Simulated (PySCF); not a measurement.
# C₂H₄O₂Si: NMR shifts and electronic excitations at several levels of theory, part 2 of 2

PySCF 2.14.0. Atoms count from 0. The steps go on from the part before.

## Step 9: Nuclear shieldings: PBE0/aug-cc-pVDZ

What the job is given:

```
{"job": {"kind": "nmr", "xc": "PBE0", "basis": "aug-cc-pVDZ", "pop": true}, "charge": 0, "multiplicity": 1}
O     -1.951164    -1.052633     0.875264
C     -1.480620    -0.540511    -0.108291
Si    -0.059945     0.769847     0.026968
C      1.563713    -0.284606     0.061265
O      2.201317    -0.496827    -0.937605
H     -1.831132    -0.849081    -1.132355
H     -0.031010     1.658731    -1.168251
H     -0.231572     1.516621     1.305193
H      1.878835    -0.736170     1.043308
```

Level: GIAO PBE0/aug-cc-pVDZ NMR shielding, non-relativistic, gas phase.

Output:

```text
coarse grid: 8448 points
cycle   1  E = -517.9535410754  dE =  6.119e-01  |g| = 9.535e-01  |ddm| = 6.096e+00
cycle   2  E = -517.0791202166  dE =  8.744e-01  |g| = 2.270e+00  |ddm| = 3.289e+00
cycle   3  E = -518.1449421253  dE = -1.066e+00  |g| = 4.251e-02  |ddm| = 2.336e+00
cycle   4  E = -518.1452747567  dE = -3.326e-04  |g| = 2.842e-02  |ddm| = 1.573e-01
cycle   5  E = -518.1454681720  dE = -1.934e-04  |g| = 8.455e-03  |ddm| = 6.384e-02
cycle   6  E = -518.1454850092  dE = -1.684e-05  |g| = 2.549e-03  |ddm| = 1.413e-02
cycle   7  E = -518.1454858922  dE = -8.830e-07  |g| = 1.648e-03  |ddm| = 4.542e-03
final grid: 78248 points
cycle   8  E = -518.1533793724  dE =  1.094e-05  |g| = 1.195e-02  |ddm| = 6.410e-02
cycle   9  E = -518.1532794499  dE =  9.992e-05  |g| = 2.559e-02  |ddm| = 3.961e-02
cycle  10  E = -518.1534070560  dE = -1.276e-04  |g| = 8.824e-04  |ddm| = 2.661e-02
cycle  11  E = -518.1534072540  dE = -1.981e-07  |g| = 8.648e-05  |ddm| = 1.685e-03
cycle  12  E = -518.1534072562  dE = -2.181e-09  |g| = 2.213e-05  |ddm| = 2.094e-04
cycle  13  E = -518.1534072564  dE = -1.742e-10  |g| = 1.053e-05  |ddm| = 6.432e-05
converged SCF energy = -518.1534072564

GIAO shielding tensors (ppm)
atom      isotropic    diamagn.    paramagn.     s11        s22        s33       span
  0 O     -524.187     389.011    -913.198  -1503.863   -464.994    396.296   1900.159
  1 C      -33.898     239.989    -273.887   -138.959    -68.690    105.954    244.913
  2 Si     479.077     895.433    -416.356    450.367    471.143    515.721     65.354
  3 C      -33.220     239.772    -272.992   -137.459    -68.139    105.937    243.395
  4 O     -520.471     389.061    -909.532  -1492.087   -463.442    394.116   1886.203
  5 H       18.978      30.069     -11.091     13.884     19.908     23.141      9.257
  6 H       26.712      27.967      -1.255     24.476     25.660     29.999      5.523
  7 H       26.677      27.881      -1.204     24.343     25.804     29.883      5.540
  8 H       19.056      30.027     -10.971     14.006     19.944     23.219      9.213
```

Wall time 11 s (1 thread of Arm Neoverse V2, shared host); peak memory 0.72 GiB.

In short: δ C1 228.7, O0 858.2, Si2 -62.4, H5 12.38, H6 4.70 ppm (means over like atoms).

## Step 10: Shielding tensors: PBE0/IGLO-III

Same as in step 9 but for these lines:

```diff
@@ -1,2 +1,2 @@
-{"job": {"kind": "nmr", "xc": "PBE0", "basis": "aug-cc-pVDZ", "pop": true}, "charge": 0, "multiplicity": 1}
+{"job": {"kind": "nmr", "xc": "PBE0", "basis": "IGLO-III", "pop": true}, "charge": 0, "multiplicity": 1}
 O     -1.951164    -1.052633     0.875264
```

Level: GIAO PBE0/IGLO-III NMR shielding, non-relativistic, gas phase.

Output:

```text
coarse grid: 8448 points
cycle   1  E = -518.0183194283  dE =  5.765e-01  |g| = 1.019e+00  |ddm| = 2.092e+00
cycle   2  E = -517.0706473656  dE =  9.477e-01  |g| = 2.406e+00  |ddm| = 1.847e+00
cycle   3  E = -518.2212630106  dE = -1.151e+00  |g| = 5.767e-02  |ddm| = 1.463e+00
cycle   4  E = -518.2217865743  dE = -5.236e-04  |g| = 3.709e-02  |ddm| = 6.734e-02
cycle   5  E = -518.2220842983  dE = -2.977e-04  |g| = 1.093e-02  |ddm| = 2.751e-02
cycle   6  E = -518.2221098643  dE = -2.557e-05  |g| = 3.422e-03  |ddm| = 8.917e-03
cycle   7  E = -518.2221111875  dE = -1.323e-06  |g| = 2.361e-03  |ddm| = 2.329e-03
final grid: 78248 points
cycle   8  E = -518.2279988207  dE = -2.988e-05  |g| = 1.337e-02  |ddm| = 2.676e-02
cycle   9  E = -518.2278849096  dE =  1.139e-04  |g| = 2.825e-02  |ddm| = 1.481e-02
cycle  10  E = -518.2280294662  dE = -1.446e-04  |g| = 1.169e-03  |ddm| = 1.079e-02
cycle  11  E = -518.2280297310  dE = -2.648e-07  |g| = 2.815e-04  |ddm| = 9.083e-04
cycle  12  E = -518.2280297495  dE = -1.848e-08  |g| = 4.693e-05  |ddm| = 2.128e-04
cycle  13  E = -518.2280297499  dE = -4.437e-10  |g| = 1.901e-05  |ddm| = 3.593e-05
converged SCF energy = -518.2280297499

GIAO shielding tensors (ppm)
atom      isotropic    diamagn.    paramagn.     s11        s22        s33       span
  0 O     -604.313     395.126    -999.439  -1667.045   -542.887    396.993   2064.038
  1 C      -59.773     249.041    -308.814   -173.258    -95.765     89.704    262.962
  2 Si     417.707     889.137    -471.430    379.656    409.529    463.937     84.281
  3 C      -59.005     249.147    -308.152   -171.309    -95.161     89.455    260.764
  4 O     -600.239     394.902    -995.141  -1654.440   -541.068    394.792   2049.232
  5 H       19.115      27.129      -8.015     14.048     20.064     23.232      9.184
  6 H       26.704      29.935      -3.232     24.517     25.675     29.919      5.403
  7 H       26.670      29.855      -3.184     24.393     25.830     29.788      5.395
  8 H       19.199      27.289      -8.090     14.158     20.122     23.316      9.158
```

It took 18 s on 1 thread of Arm Neoverse V2, shared host; peak memory 0.96 GiB.

Key values: δ C1 243.2, O0 929.5, Si2 -72.4, H5 12.22, H6 4.69 ppm (means over like atoms).

## Step 11: NMR shieldings: PBE0/pcSseg-0

Same as in step 10 but for these lines:

```diff
@@ -1,2 +1,2 @@
-{"job": {"kind": "nmr", "xc": "PBE0", "basis": "IGLO-III", "pop": true}, "charge": 0, "multiplicity": 1}
+{"job": {"kind": "nmr", "xc": "PBE0", "basis": "pcSseg-0", "pop": true}, "charge": 0, "multiplicity": 1}
 O     -1.951164    -1.052633     0.875264
```

With the program's defaults for keys left out, this is: GIAO PBE0/pcSseg-0 NMR shielding, non-relativistic, gas phase.

Output:

```text
coarse grid: 8448 points
cycle   1  E = -517.0129734002  dE =  6.202e-01  |g| = 9.775e-01  |ddm| = 3.206e+00
cycle   2  E = -516.0743283017  dE =  9.386e-01  |g| = 2.366e+00  |ddm| = 3.043e+00
cycle   3  E = -517.2244787782  dE = -1.150e+00  |g| = 4.607e-02  |ddm| = 2.288e+00
cycle   4  E = -517.2248185846  dE = -3.398e-04  |g| = 2.292e-02  |ddm| = 6.078e-02
cycle   5  E = -517.2249345359  dE = -1.160e-04  |g| = 5.493e-03  |ddm| = 2.579e-02
cycle   6  E = -517.2249393517  dE = -4.816e-06  |g| = 2.731e-03  |ddm| = 6.577e-03
final grid: 78248 points
cycle   7  E = -517.2139535635  dE = -9.009e-07  |g| = 9.464e-03  |ddm| = 1.505e-02
cycle   8  E = -517.2138910564  dE =  6.251e-05  |g| = 2.036e-02  |ddm| = 2.131e-02
cycle   9  E = -517.2139708893  dE = -7.983e-05  |g| = 4.753e-04  |ddm| = 1.490e-02
cycle  10  E = -517.2139709459  dE = -5.663e-08  |g| = 5.255e-05  |ddm| = 6.447e-04
cycle  11  E = -517.2139709466  dE = -7.506e-10  |g| = 3.392e-05  |ddm| = 1.272e-04
cycle  12  E = -517.2139709468  dE = -2.042e-10  |g| = 1.241e-05  |ddm| = 3.624e-05
converged SCF energy = -517.2139709468

GIAO shielding tensors (ppm)
atom      isotropic    diamagn.    paramagn.     s11        s22        s33       span
  0 O     -740.497     397.432   -1137.928  -2004.828   -625.728    409.066   2413.894
  1 C      -49.931     258.387    -308.317   -149.065   -100.223     99.496    248.561
  2 Si     428.106     879.184    -451.079    416.776    423.926    443.615     26.839
  3 C      -49.007     258.214    -307.221   -146.923    -99.288     99.191    246.114
  4 O     -735.992     396.992   -1132.984  -1992.265   -623.687    407.977   2400.242
  5 H       20.204      27.932      -7.728     13.958     21.571     25.083     11.125
  6 H       27.425      27.761      -0.336     24.929     25.684     31.661      6.731
  7 H       27.398      27.713      -0.315     24.907     25.567     31.721      6.813
  8 H       20.253      27.979      -7.726     14.105     21.514     25.141     11.036
```

Run time: 3.6 s. Hardware: 1 thread of Arm Neoverse V2, shared host; peak memory 0.48 GiB.

In short: δ C1 243.0, O0 1076.1, Si2 -79.6, H5 12.60, H6 5.42 ppm (means over like atoms).

## Step 12: TDDFT and polarisability: HF/def2-SVPD

Same as in step 11 but for these lines:

```diff
@@ -1,2 +1,2 @@
-{"job": {"kind": "nmr", "xc": "PBE0", "basis": "pcSseg-0", "pop": true}, "charge": 0, "multiplicity": 1}
+{"job": {"kind": "uv", "xc": "HF", "basis": "def2-SVPD", "ip": true}, "charge": 0, "multiplicity": 1}
 O     -1.951164    -1.052633     0.875264
```

Level: TDDFT HF/def2-SVPD, vertical, gas phase, core orbitals frozen in the response.

Output:

```text
final grid: 78248 points
cycle   1  E = -516.1836638574  dE =  5.897e-01  |g| = 9.408e-01  |ddm| = 3.318e+00
cycle   2  E = -516.2814039109  dE = -9.774e-02  |g| = 8.354e-01  |ddm| = 1.395e+00
cycle   3  E = -516.4124014154  dE = -1.310e-01  |g| = 7.736e-02  |ddm| = 7.194e-01
cycle   4  E = -516.4160357343  dE = -3.634e-03  |g| = 3.048e-02  |ddm| = 2.132e-01
cycle   5  E = -516.4166478943  dE = -6.122e-04  |g| = 1.246e-02  |ddm| = 8.341e-02
cycle   6  E = -516.4167760530  dE = -1.282e-04  |g| = 4.557e-03  |ddm| = 3.951e-02
cycle   7  E = -516.4167880444  dE = -1.199e-05  |g| = 1.105e-03  |ddm| = 1.035e-02
cycle   8  E = -516.4167889628  dE = -9.185e-07  |g| = 2.892e-04  |ddm| = 2.969e-03
cycle   9  E = -516.4167890397  dE = -7.684e-08  |g| = 1.577e-04  |ddm| = 9.311e-04
cycle  10  E = -516.4167890560  dE = -1.636e-08  |g| = 7.162e-05  |ddm| = 3.275e-04
cycle  11  E = -516.4167890639  dE = -7.891e-09  |g| = 3.840e-05  |ddm| = 2.501e-04
cycle  12  E = -516.4167890673  dE = -3.355e-09  |g| = 1.338e-05  |ddm| = 2.075e-04
cycle  13  E = -516.4167890677  dE = -3.826e-10  |g| = 2.539e-06  |ddm| = 8.016e-05
converged SCF energy = -516.4167890677

Static polarisability (au): isotropic 53.632, principal 48.428 51.428 61.040

Singlet excitations
state   eV       nm        f      main configurations
  1   3.4318    361.3   0.00193   H->L 0.60, H-1->L+1 0.15
  2   3.6688    337.9   0.00174   H-1->L 0.45, H->L+1 0.23
  3   7.7572    159.8   0.02539   H->L+1 0.55, H-1->L 0.26
  4   7.8997    156.9   0.20112   H-1->L+1 0.34, H->L 0.18, H->L+2 0.14
  5   8.5515    145.0   0.00195   H->L+6 0.42, H-4->L 0.14
  6   8.6936    142.6   0.04608   H-6->L 0.28, H->L+5 0.10
  7   8.9170    139.0   0.06740   H-6->L 0.11, H->L+4 0.10, H->L+5 0.09
  8   8.9370    138.7   0.10218   H->L+6 0.11, H-5->L 0.10, H-4->L 0.09
  9   8.9729    138.2   0.12604   H->L+4 0.32, H-3->L 0.09
 10   9.0353    137.2   0.09686   H->L+3 0.34, H->L+5 0.13

Triplet excitations (Tamm-Dancoff, eV): 2.7353 2.9419 4.8418 4.8667
Vertical ionisation energy (delta-SCF) = 9.3589 eV
```

Run time: 11 s. Hardware: 1 thread of Arm Neoverse V2, shared host; peak memory 0.62 GiB.

The orbitals next to the gap, with their largest atomic shares:

| orbital | eV | atoms |
| --- | --- | --- |
| HOMO−3 | -14.92 | O4 34 %, O0 32 %, C3 16 % |
| HOMO−2 | -14.00 | Si2 41 %, H7 25 %, H6 25 % |
| HOMO−1 | -11.62 | O0 23 %, O4 22 %, Si2 14 % |
| HOMO | -10.86 | O4 23 %, O0 22 %, C3 15 % |
| LUMO | 1.52 | C1 20 %, Si2 19 %, O0 17 % |
| LUMO+1 | 1.94 | Si2 24 %, C3 18 %, C1 16 % |
| LUMO+2 | 2.32 | Si2 56 %, C3 8 %, C1 8 % |

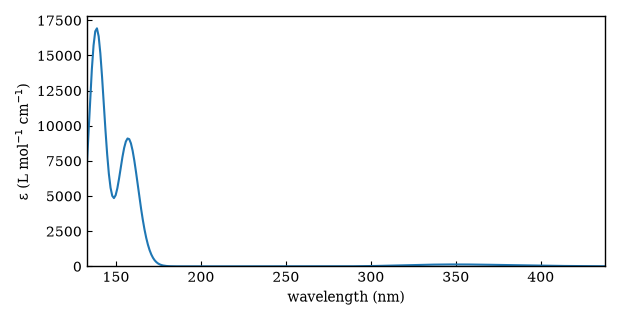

Absorption spectrum: each of the 10 states is a Gaussian band of 0.4 eV half-width at 1/e. Beyond the last state computed it falls off for lack of states.

Ground-state properties from the same run:

| property | computed |
| --- | --- |
| dipole moment (D) | 1.94 |
| polarisability (Å³) | 7.95 |
| HOMO–LUMO gap (eV) | 12.37 |
| −ε(HOMO) (eV) | 10.86 |

## Step 13: Run by run: NMR shifts

Shifts (ppm), means over like atoms, with basis size and wall time:

| run | C1 | H5 | H6 | O0 | Si2 | functions | time |
| --- | --- | --- | --- | --- | --- | --- | --- |
| PBE0/6-31G* | 217.5 | 11.87 | 4.54 | 848.7 | -41.4 | 82 | 5.3 s |
| PBE0/6-311+G(2d,p) | 235.1 | 12.26 | 4.75 | 902.9 | -68.7 | 167 | 12 s |
| PBE0/def2-SVP | 224.7 | 11.45 | 4.36 | 903.9 | -58.4 | 94 | 5.7 s |
| PBE0/def2-TZVP | 236.2 | 12.22 | 4.72 | 921.4 | -72.8 | 185 | 14 s |
| PBE0/cc-pVDZ | 224.5 | 11.93 | 4.38 | 896.8 | -55.8 | 94 | 6.2 s |
| PBE0/cc-pVTZ | 233.7 | 12.14 | 4.46 | 921.7 | -68.7 | 210 | 18 s |
| PBE0/aug-cc-pVDZ | 228.7 | 12.38 | 4.70 | 858.2 | -62.4 | 155 | 11 s |
| PBE0/IGLO-III | 243.2 | 12.22 | 4.69 | 929.5 | -72.4 | 224 | 18 s |
| PBE0/pcSseg-0 | 243.0 | 12.60 | 5.42 | 1076.1 | -79.6 | 57 | 3.6 s |

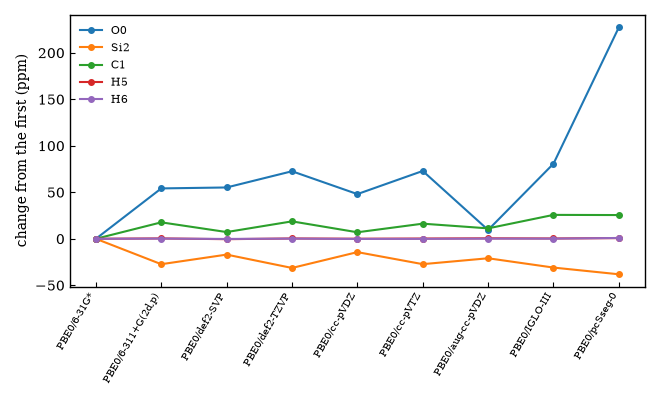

How the tabulated atoms move from run to run.

## Step 14: Summary of results

This closing draws on all 2 parts.

| quantity | value |
| --- | --- |
| point group | C1 |
| rotational constants (main isotopes) | 8.17, 2.15, 1.91 GHz |
| ¹³C shifts against TMS (PBE0/6-31G*, means over atoms taken as alike) | 217.5 ppm |
| ¹H shifts against TMS (PBE0/6-31G*, means over atoms taken as alike) | 11.87, 4.54 ppm |
| ¹⁷O shifts against H2O (PBE0/6-31G*, means over atoms taken as alike) | 848.7 ppm |
| ²⁹Si shifts against TMS (PBE0/6-31G*) | -41.4 ppm |
| lowest singlet (HF/def2-SVPD) | 3.43 eV (361 nm), f = 0.002 |
| brightest single state of those computed | state 4, 7.90 eV, f = 0.201 |
| lowest triplet | 2.74 eV |
| range of the shift of O0 | 848.7 to 1076.1 ppm |

What this shows: Single values in the summary come from the first run of each kind that ended normally (PBE0/6-31G*; HF/def2-SVPD), which need not be the best level. Over 10 steps the energy fell by 0.067 eV; of the close pairs, Si2–H6 changed most, 1.448 to 1.490 Å. No frequency check was run at this level, so the end point may be a saddle. At PBE0/6-31G*: The largest span, 1903 ppm, is at O0, O4, where the paramagnetic term is -919 ppm. The first singlet state (HOMO→LUMO 0.60, HOMO−1→LUMO+1 0.15) lies at 3.43 eV and is weak; of the 10 states computed, the strongest absorption comes from state 4 at 7.90 eV (the last state computed is bright too, and its partners may lie past the list). The lowest triplet lies 0.70 eV below the lowest singlet (triplets in Tamm-Dancoff, singlets in full TDDFT). Across the 9 runs the shift of O0 (with its like atoms) moves most, between 848.7 (PBE0/6-31G*) and 1076.1 ppm (PBE0/pcSseg-0).
